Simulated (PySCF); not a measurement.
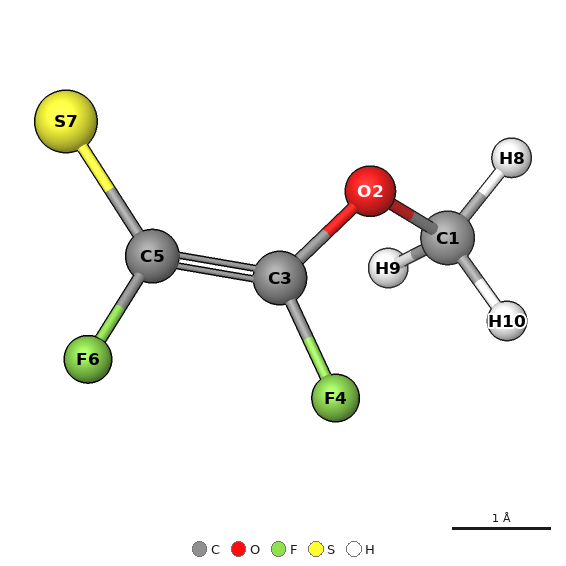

Orthographic view with a scale bar. Charge −1, singlet. Geometry: an image of a reaction path computed with GFN2-xTB, not a minimum.

Give an XYZ file in the frame of the picture: x to the right, y up, z towards the viewer, origin at the mean of the atomic positions.

```xyz
10
C3H3F2OS
C    1.36   0.22  -0.91
O    0.57   0.69   0.15
C   -0.36  -0.20   0.61
F    0.21  -1.43   0.95
C   -1.66   0.03   0.83
F   -2.32  -1.03   1.44
S   -2.55   1.41   0.47
H    2.02   1.04  -1.20
H    0.75  -0.09  -1.77
H    1.97  -0.64  -0.58
```

Timing: the PBE0/pcSseg-1 NMR shielding run behind this (10 atoms in its input) took 19 s of wall time on one thread (processor not recorded).
